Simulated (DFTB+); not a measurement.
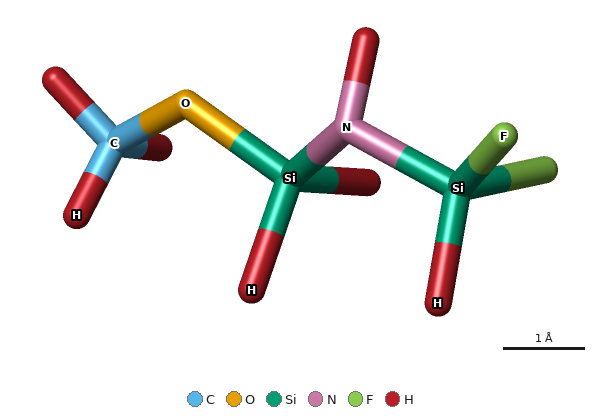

*The structure (stick view, seen at a tilt).*

Bond lengths as drawn: C–H 1.05 to 1.07 Å, C–O 1.47 Å, F–Si 1.59 to 1.60 Å, H–N 1.12 Å, H–Si 1.47 to 1.52 Å, N–Si 1.62 to 1.64 Å and O–Si 1.64 Å.

Single-point calculation of CH7F2NOSi2

CH7F2NOSi2, SMILES CO[SiH2]N[SiH](F)F, computed with GFN2-xTB, R-SCC, dispersion built in (DFTB+ 25.1).

The geometry: force field.

**Input (dftb_in.hsd)**
```
Geometry = GenFormat {
  14 C
  C O Si N F H
     1  1     -0.486700     -2.695000     -0.593000
     2  2     -0.955100     -1.356200     -0.211600
     3  3      0.166400     -0.173000     -0.047400
     4  4     -0.549900      1.146900      0.611200
     5  3      0.437600      2.430800      0.682400
     6  5      0.813100      2.885000     -0.794300
     7  5     -0.339900      3.641500      1.391100
     8  6     -1.384500     -3.269500     -0.679300
     9  6     -0.053600     -2.615500     -1.549100
    10  6      0.143000     -3.092000      0.159000
    11  6      1.239000     -0.636000      0.920100
    12  6      0.768100      0.154300     -1.349000
    13  6     -1.433700      1.416500     -0.017500
    14  6      1.623200      2.133000      1.506100
}

Hamiltonian = xTB {
  Method = "GFN2-xTB"
  MaxSCCIterations = 100
  Mixer = Broyden {
    MixingParameter = 0.05
  }
}

Options {
  WriteResultsTag = Yes
}

InputVersion = 25.1
```

Run on 1 thread of AMD EPYC (Zen 3), 192 GiB of memory available, shared host.

Launch command:
```bash
dftb+ > run.log
```

**The program's output**
```
|  DFTB+ development version (commit: a23bfb2)

Reading input file 'dftb_in.hsd'
Parser version: 14

--------------------------------------------------------------------------------

Processed input in HSD format written to 'dftb_pin.hsd'

Starting initialization...
--------------------------------------------------------------------------------
OpenMP threads:              1
Chosen random seed:          392751574
Current stacksize:           unlimited
Mode:                        Static calculation
Self consistent charges:     Yes
SCC-tolerance:                 0.100000E-04
Max. scc iterations:                    100
Shell resolved Hubbard:      Yes
Spin polarisation:           No
Nr. of up electrons:            22.000000
Nr. of down electrons:          22.000000
Periodic boundaries:         No
Electronic solver:           Relatively robust
Mixer:                       Broyden mixer
Mixing parameter:                  0.050000
Nr. of chrg. vec. in memory:            100
Max. SCC-cycles:                        100
tblite library version:      0.3.0
-> parametrization:          GFN2-xTB
-> repulsion:                Yes
-> dispersion:               Yes
-> halogen bonding:          No
-> electrostatics:           Yes
   -> isotropic:             Yes
   -> anisotropic:           Yes
   -> third-order:           Yes
Electronic temperature:              0.950045E-03 H      0.258520E-01 eV
Initial charges:             Set automatically (system chrg:   0.000E+00)
Included shells:             C:  s, p
                             O:  s, p
                            Si:  s, p, d
                             N:  s, p
                             F:  s, p
                             H:  s
Extra options:
                             Mulliken analysis

--------------------------------------------------------------------------------

***  Geometry step: 0

 iSCC Total electronic   Diff electronic      SCC error
    1   -0.25492087E+02    0.00000000E+00    0.23314476E+01
    2   -0.25598223E+02   -0.25492087E+02    0.22219542E+01
    3   -0.25494072E+02   -0.10613576E+00    0.10350853E+01
    4   -0.24357760E+02    0.10415069E+00    0.14293210E+01
    5   -0.25894297E+02    0.11363117E+01    0.74864447E+00
    6   -0.25835720E+02   -0.15365368E+01    0.68853742E+00
    7   -0.25857831E+02    0.58576532E-01    0.61881499E+00
    8   -0.25987101E+02   -0.22110876E-01    0.25190494E+00
    9   -0.26008109E+02   -0.12927014E+00    0.17154599E+00
   10   -0.26009456E+02   -0.21007266E-01    0.73320735E-01
   11   -0.26009859E+02   -0.13472509E-02    0.59846424E-01
   12   -0.26011175E+02   -0.40327688E-03    0.43525781E-01
   13   -0.26011335E+02   -0.13158437E-02    0.36088789E-01
   14   -0.26011775E+02   -0.16035897E-03    0.11809919E-01
   15   -0.26011925E+02   -0.43955415E-03    0.62315515E-02
   16   -0.26011997E+02   -0.14996718E-03    0.49089249E-02
   17   -0.26011999E+02   -0.72313190E-04    0.37510714E-02
   18   -0.26011995E+02   -0.15200428E-05    0.27272759E-02
   19   -0.26011975E+02    0.33536338E-05    0.47769925E-03
   20   -0.26011976E+02    0.19922898E-04    0.37375083E-03
   21   -0.26011975E+02   -0.73059547E-06    0.22508813E-03
   22   -0.26011975E+02    0.12952475E-05    0.14412477E-03
   23   -0.26011974E+02    0.90001990E-07    0.47730991E-04
   24   -0.26011974E+02    0.93823008E-06    0.21206746E-04
   25   -0.26011975E+02   -0.58177867E-06    0.19667735E-04
   26   -0.26011974E+02   -0.28025479E-07    0.45872943E-05

Total Energy:                      -25.8193379070 H         -702.5799 eV
Extrapolated to 0K:                -25.8193379070 H         -702.5799 eV
Total Mermin free energy:          -25.8193379070 H         -702.5799 eV
Force related energy:              -25.8193379070 H         -702.5799 eV

--------------------------------------------------------------------------------
--------------------------------------------------------------------------------
SCC                                    +       0.04 ( 92.3%)       0.07 ( 95.8%)
--------------------------------------------------------------------------------
Missing                                +       0.00 (  7.7%)       0.00 (  4.2%)
Total                                  =       0.04 (100.0%)       0.07 (100.0%)
--------------------------------------------------------------------------------
```

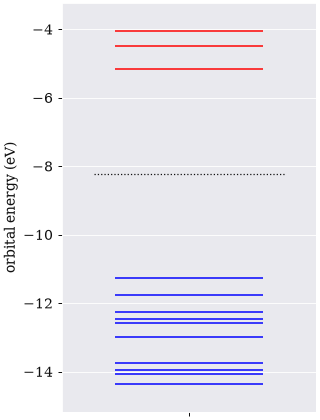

*Orbital energies near the frontier; the dotted line parts filled from empty levels, and levels within 0.02 eV of each other stand side by side.*

Highest filled −11.27 eV, lowest empty −5.16 eV, 6.11 eV apart.

**Summary**

```tsv
quantity	value
outcome	converged
total energy	−25.819338 hartree
basis functions	45
HOMO	−11.27 eV
LUMO	−5.16 eV
dipole moment	3.00 D
peak memory	0.071 GiB
```

Settings chosen away from the usual ones: mixer_damping.

Time and hardware: the DFTB+ run behind this (14 atoms in its input) took 0.12 s (wall time) on one thread of AMD EPYC 7R43 (Zen 3). The machine was shared, so the time is rough.
